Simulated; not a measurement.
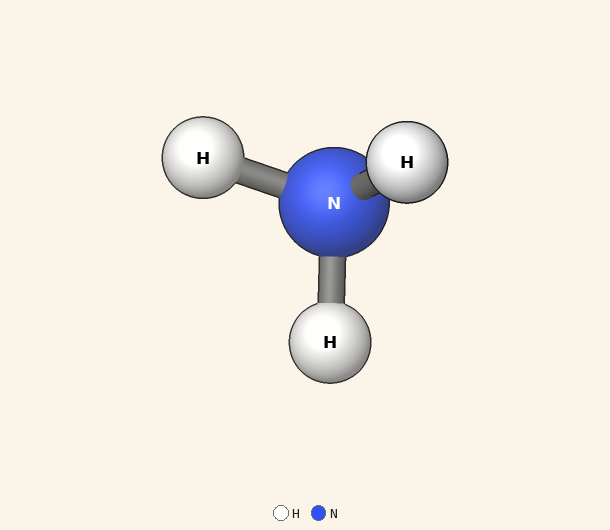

The computed structure is the end point of a PBE0-D4/def2-TZVP optimisation. Level of theory: RKS PBE0-D4/def2-TZVP.

Predict the main results.

The species is NH₃.
- dipole moment: 1.69 D

Time and hardware: the PBE0-D4/def2-TZVP relaxation behind this (4 atoms in its input) took 0.5 s of wall time on 8 threads of Arm Neoverse V2. The host was shared, and the program was a development build.
